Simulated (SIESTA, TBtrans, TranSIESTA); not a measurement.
# 1 layer of Cu in Mo(110), on the host's in-plane sites: electron transport, first of a series, part 4 of 4

How does the conductance change along a series of junctions, the first being 1 layer of Cu in Mo(110), on the host's in-plane sites? The current runs along the third cell vector; the first and last atoms are layers of the leads.

SIESTA 5.4.2, TranSIESTA 5.4.2 and TBtrans 5.4.2; LDA, numerical atomic orbitals (DZP), PseudoDojo norm-conserving files converted to PSML; Green functions with half-infinite leads (the session's first sound run).

So far, transmission at the Fermi level: step 4 (T(E) at 0 V, 14 atoms, case layers 1) 0.572; step 8 (16 atoms, case layers 3) 0.379; step 10 (16 atoms, case layers 4) 0.347; step 12 (18 atoms, case layers 5) 0.385; step 14 (18 atoms, case layers 6) 0.335.

**16. Self-consistent junction, 0 V, 14 atoms: pole = 4.0**

This step: LDA, numerical atomic orbitals (DZP), PseudoDojo norm-conserving files converted to PSML; open system by non-equilibrium Green functions (TranSIESTA 5.4.2).

System of this step: 1 layer of Cu in Mo(110), on the host's in-plane sites. The cell holds 14 atoms: 13 Mo and 1 Cu. Cell: a = 3.160 Å, b = 2.737 Å, c = 30.756 Å, α = 90.0°, β = 90.0°, γ = 54.7°. Regions: left electrode layer, 4 atoms (4 Mo); scattering region, 6 atoms (5 Mo and 1 Cu); right electrode layer, 4 atoms (4 Mo). The structure's axis is c.

Changed here: layers 1; pole 4 eV. The poles that the contour encloses set how far it stays from the real axis.

DEV.fdf

```
SystemLabel DEV
NumberOfAtoms 14
NumberOfSpecies 2
%block ChemicalSpeciesLabel
  1 42 Mo
  2 29 Cu
%endblock ChemicalSpeciesLabel
LatticeConstant 1.0 Ang
%block LatticeVectors
  3.160000 0.000000 0.000000
  1.580000 2.234457 0.000000
  0.000000 0.000000 30.755542
%endblock LatticeVectors
AtomicCoordinatesFormat Ang
%block AtomicCoordinatesAndAtomicSpecies
  0.000000 0.000000 1.117229 1
  1.580000 0.000000 3.351686 1
  0.000000 0.000000 5.586144 1
  1.580000 0.000000 7.820601 1
  0.000000 0.000000 10.055058 1
  1.580000 0.000000 12.289516 1
  0.000000 0.000000 14.260542 2
  1.580000 0.000000 16.231569 1
  0.000000 0.000000 18.466026 1
  1.580000 0.000000 20.700484 1
  0.000000 0.000000 22.934941 1
  1.580000 0.000000 25.169398 1
  0.000000 0.000000 27.403856 1
  1.580000 0.000000 29.638313 1
%endblock AtomicCoordinatesAndAtomicSpecies
XC.Functional LDA
XC.Authors PW92
PAO.BasisSize DZP
PAO.EnergyShift 0.01 Ry
PAO.SplitNorm 0.15
Mesh.Cutoff 300 Ry
ElectronicTemperature 300 K
Spin non-polarized
MaxSCFIterations 200
SCF.MustConverge true
SCF.DM.Tolerance 0.002
SCF.H.Tolerance 0.03 eV
TS.SCF.DM.Tolerance 0.0001
TS.SCF.H.Tolerance 2.205e-04 Ry
SCF.Mixer.Method Pulay
SCF.Mixer.Weight 0.05
SCF.Mixer.History 10
WriteMullikenPop 1
%block kgrid.MonkhorstPack
  8 0 0 0.0
  0 10 0 0.0
  0 0 2 0.0
%endblock kgrid.MonkhorstPack
%block TS.Elecs
  Left
  Right
%endblock TS.Elecs
%block TS.Elec.Left
  HS ELEC.TSHS
  DM-init bulk
  chemical-potential Left
  semi-inf-direction -A3
  electrode-position 1
  bulk true
  Eta 0.0001 eV
  Out-of-core true
  tbt.Out-of-core false
%endblock TS.Elec.Left
%block TS.Elec.Right
  HS ELEC.TSHS
  DM-init bulk
  chemical-potential Right
  semi-inf-direction +A3
  electrode-position end -1
  bulk true
  Eta 0.0001 eV
  Out-of-core true
  tbt.Out-of-core false
%endblock TS.Elec.Right
%block TS.ChemPots
  Left
  Right
%endblock TS.ChemPots
%block TS.ChemPot.Left
  mu V/2
  contour.eq
    begin
      C-Left
      T-Left
    end
%endblock TS.ChemPot.Left
%block TS.Contour.C-Left
  part circle
  from -130.0 eV + V/2 to -10 kT + V/2
  points 40
  method g-legendre
%endblock TS.Contour.C-Left
%block TS.Contour.T-Left
  part tail
  from prev to inf
  points 10
  method g-fermi
%endblock TS.Contour.T-Left
%block TS.ChemPot.Right
  mu -V/2
  contour.eq
    begin
      C-Right
      T-Right
    end
%endblock TS.ChemPot.Right
%block TS.Contour.C-Right
  part circle
  from -130.0 eV - V/2 to -10 kT - V/2
  points 40
  method g-legendre
%endblock TS.Contour.C-Right
%block TS.Contour.T-Right
  part tail
  from prev to inf
  points 10
  method g-fermi
%endblock TS.Contour.T-Right
TS.Elecs.Neglect.Principal true
TS.Contours.Eq.Pole 4.0 eV
%block TS.Contours.nEq
  neq
%endblock TS.Contours.nEq
%block TS.Contour.nEq.neq
  part line
  from -|V|/2 - 5 kT to |V|/2 + 5 kT
  delta 0.02 eV
  method mid-rule
%endblock TS.Contour.nEq.neq
Diag.ParallelOverK true
SaveElectrostaticPotential true
DM.UseSaveDM true
SolutionMethod transiesta
TS.Voltage 0 eV
TS.SCF.dQ.Converge false
TS.Contours.nEq.Eta 0.005 eV
```

Started as:

```console
> OMP_NUM_THREADS=1 mpirun -n 4 siesta DEV.fdf > s0.v0.scf0.out
```

The log of the run:

```text
[...]
initatomlists: Number of atoms, orbitals, and projectors:     14   266   252
siesta: k-grid: Number of k-points = 93
ts: Voltage                                         =    0.0000 Volts
Attempting to read DM, EDM from TSDE file... Failed...
Attempting to read DM from file... Failed...
InitMesh: MESH = 32 x 30 x 360 = 345600
[...]
iscf     Eharris(eV)        E_KS(eV)     FreeEng(eV)     dDmax    Ef(eV) dHmax(eV)
[...]
ts-scf:   33   -36700.864106   -36700.870602   -36700.870602  0.000305 -4.782602  0.025346
[...]
ts-scf:   35   -36700.893716   -36700.881412   -36700.881412  0.000185 -4.782602  0.008423
ts-q:    88.070    55.066     0.935    55.066     0.930  0.166E-03
ts-scf:   36   -36700.867867   -36700.874794   -36700.874794  0.000083 -4.782602  0.002692
[...]
SCF Convergence by DM+H criterion
max |DM_out - DM_in|         :     0.0000833763
max |H_out - H_in|      (eV) :     0.0026915011
     Q(TS) - Q(dev)          :     0.0001657703
SCF cycle converged after 36 iterations
Total charge                  [Q]  :    201.00017
Excess charge                [dQ]  :  1.65770E-04
siesta:         Total =  -30035.985648
siesta:         Fermi =      -4.782602
Job completed
```

Run time: 6.5 min. Hardware: 4 MPI ranks of Intel Xeon Platinum 8259CL at 2.50GHz (Skylake/Cascade Lake), shared host; peak memory 1.1 GiB.

The open region is not held to a fixed charge; it ends 1.7e-4 electron over neutrality, which is small. The largest force on an atom between the electrode layers and over 3 Å from them is 1.1 eV/Å, so this geometry lies well off its minimum at this level.

**17. T(E) at 0 V, 14 atoms: pole = 4.0**

This step: LDA, numerical atomic orbitals (DZP), PseudoDojo norm-conserving files converted to PSML; open system by non-equilibrium Green functions (TBtrans 5.4.2).

TBT.fdf

```
TS.Voltage 0 eV
%block TBT.k
  16 0 0 0.0
  0 18 0 0.0
  0 0 1 0.0
%endblock TBT.k
%block TBT.Contour.line
  from -1.02 eV to 1.02 eV
  delta 0.04 eV
  method mid-rule
%endblock TBT.Contour.line
TBT.T.Bulk true
TBT.DOS.Gf true
TBT.T.Eig 0
TBT.Elecs.Eta 0.0001 eV
%include DEV.fdf
```

Started as:

```console
> OMP_NUM_THREADS=1 mpirun -n 4 tbtrans TBT.fdf > s0.v0.tbt0.out
```

The log of the run:

```text
[set-up: chosen lines alone; mixer, timer, moment and ruler lines and repeats of a warning are left out throughout]
                           *  WELCOME TO TBtrans  *
reinit: Reading from file TBT.fdf
reinit: System Label: DEV
tbt: Number of transport k-points = 146
tbt: Electronic temperature (reference)             =  300.0000 K
tbt: No applied bias
tbt:           >> Electrodes <<
tbt: >> Left
tbt:   Chemical shift                               =    0.000000 eV
tbt:   Electronic temperature                       =  300.000000 K
[...]
tbt:   Chemical shift                               =    0.000000 eV
tbt:   Electronic temperature                       =  300.000000 K
tbt:   Electrode self-energy imaginary Eta          =  0.1000E-03 eV
ts:              >> TBtrans contour <<
 Left principal cell is perfect!
 Right principal cell is perfect!
Region (6): [A]-device
  [ 5 -- 10 ]
  [ 1 -- 4 ]
  [ 5 -- 8 ]
  [ 11 -- 14 ]
  [ 8 -- 10 ]
Region (2): [TRI] device region
tbt: [memory] sum of electrode and sparse: 8.588 MB
tbt: Estimated file size of DEV.TBT.nc: 7.651 MB
[...]
Currents (ensure entire Fermi function window):
Left -> Right, V [V] / I [A]:  0.00000     V /  0.00000     A
Left -> Right, V [V] / P [W]:  0.00000     V /  0.00000     W
```

Run time: 88 s. Hardware: 4 MPI ranks; peak memory 0.22 GiB.

One spin. Table of transmission by energy, zero at the Fermi level:

| energy (eV) | transmission |
| --- | --- |
| -1.000 | 0.591 |
| -0.880 | 0.579 |
| -0.760 | 0.540 |
| -0.640 | 0.514 |
| -0.520 | 0.515 |
| -0.400 | 0.532 |
| -0.280 | 0.548 |
| -0.160 | 0.559 |
| -0.040 | 0.578 |
| 0.000 | 0.572 |
| 0.040 | 0.568 |
| 0.160 | 0.567 |
| 0.280 | 0.594 |
| 0.400 | 0.619 |
| 0.520 | 0.645 |
| 0.640 | 0.660 |
| 0.760 | 0.698 |
| 0.880 | 0.732 |
| 1.000 | 0.757 |

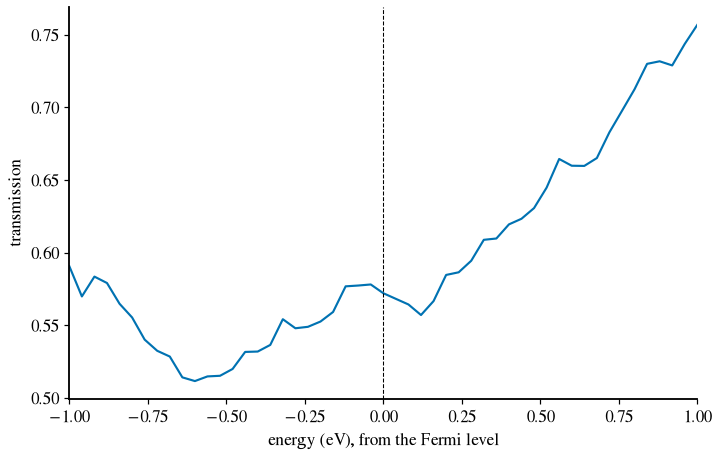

Transmission, plotted against energy.

The conductance is 0.572 G0, within 0.5 % of that of the case layers 1. Per area that is a resistance of 0.00159 Ω µm², or 0.784 fΩ m² once the contact resistance of the lead's 1.127 channels (thermal mean) is taken off.

**18. The series together**

The series side by side:

| case | conductance (G₀) |
| --- | --- |
| layers 1 | 0.5721 |
| layers 2 | 0.3572 |
| layers 3 | 0.3713 |
| layers 4 | 0.3447 |
| layers 5 | 0.3824 |
| layers 6 | 0.3351 |
| layers 1; pole 4 eV | 0.5721 |

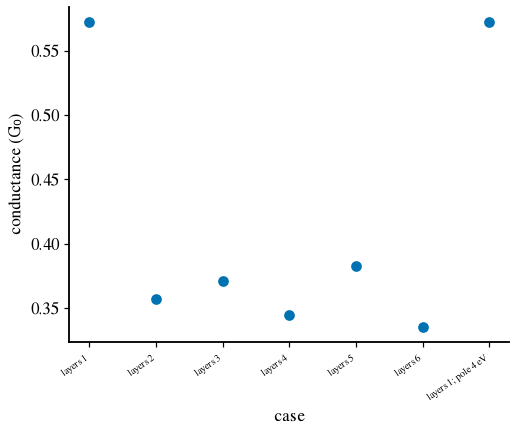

The series as plots.

The runs together. Table of transmission by energy, zero at the Fermi level:

| energy (eV) | layers 1 | layers 2 | layers 3 | layers 5 | layers 6 | layers 1; pole 4 eV |
| --- | --- | --- | --- | --- | --- | --- |
| -1.0000 | 0.591 | 0.461 | 0.394 | 0.354 | 0.338 | 0.591 |
| -0.8800 | 0.579 | 0.435 | 0.417 | 0.350 | 0.354 | 0.579 |
| -0.7600 | 0.540 | 0.406 | 0.397 | 0.333 | 0.337 | 0.540 |
| -0.5200 | 0.515 | 0.342 | 0.361 | 0.340 | 0.309 | 0.515 |
| -0.2400 | 0.549 | 0.341 | 0.345 | 0.325 | 0.301 | 0.549 |
| -0.0400 | 0.578 | 0.358 | 0.374 | 0.371 | 0.333 | 0.578 |
| 0.0000 | 0.572 | 0.357 | 0.379 | 0.385 | 0.335 | 0.572 |
| 0.0800 | 0.564 | 0.356 | 0.359 | 0.394 | 0.339 | 0.564 |
| 0.2400 | 0.586 | 0.371 | 0.365 | 0.343 | 0.368 | 0.587 |
| 0.4800 | 0.631 | 0.425 | 0.393 | 0.401 | 0.417 | 0.631 |
| 0.7600 | 0.698 | 0.457 | 0.417 | 0.431 | 0.429 | 0.698 |
| 0.8400 | 0.730 | 0.466 | 0.443 | 0.424 | 0.432 | 0.73 |
| 0.8800 | 0.732 | 0.453 | 0.446 | 0.431 | 0.437 | 0.732 |
| 0.9200 | 0.729 | 0.447 | 0.444 | 0.435 | 0.448 | 0.729 |
| 1.0000 | 0.757 | 0.447 | 0.443 | 0.430 | 0.451 | 0.757 |

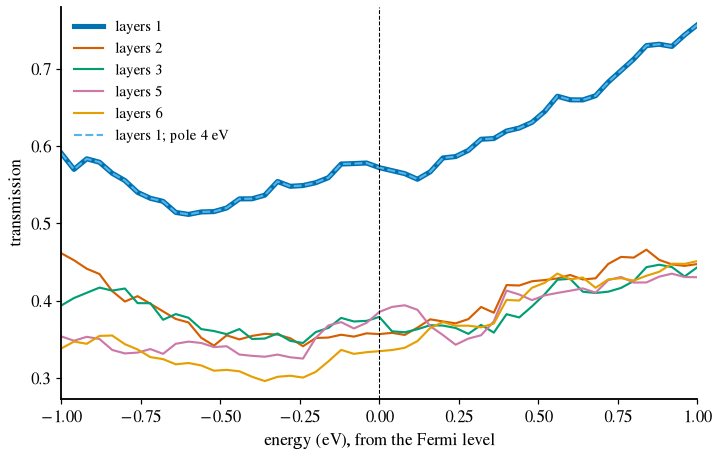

Transmission against energy.

**19. Summary of results**

* conductance, layers 1: 0.572 G₀
* conductance, layers 1; pole 4 eV: 0.572 G₀

What this shows: The conductance goes from 0.572 to 0.335 G0 as the number of layers goes from 1 to 6, falling but for a rise from 2 to 3 and 4 to 5. In the case layers 1 the junction passes 51 % of what the lead's channels allow. The geometry stands as built, unrelaxed; at zero bias the first case bears forces up to 1.1 eV/Å on atoms away from the electrode layers. The transverse mesh and the energy step were not refined, so the conductance is not shown to be converged. TranSIESTA warns that the electrodes have fewer than the 20 k-points along the current that it recommends. The film keeps the host's in-plane lattice and layer stacking, a strained phase that need not be stable. bcc stacking is not the stable structure of Cu, so the film is a hypothetical or metastable phase. Of the session's 22 records, 6 are not shown: repeated electrode runs and relaxations, cycles of the same form as earlier ones, some side tests of settings, or summaries that rest on unsound runs.

[Logs are printed without paths, hosts, clocks, repeated set-up lines and the standing remarks that a program may print on its own settings, such as how far it seeks lower states.]

[Hosts, paths, dates, database ids (printed as entryN), source tags and the programs' standing remarks are cut or masked in the printed files.]

[The hand estimate by Mott's formula is printed only where it lies within 25 % of the full integral.]
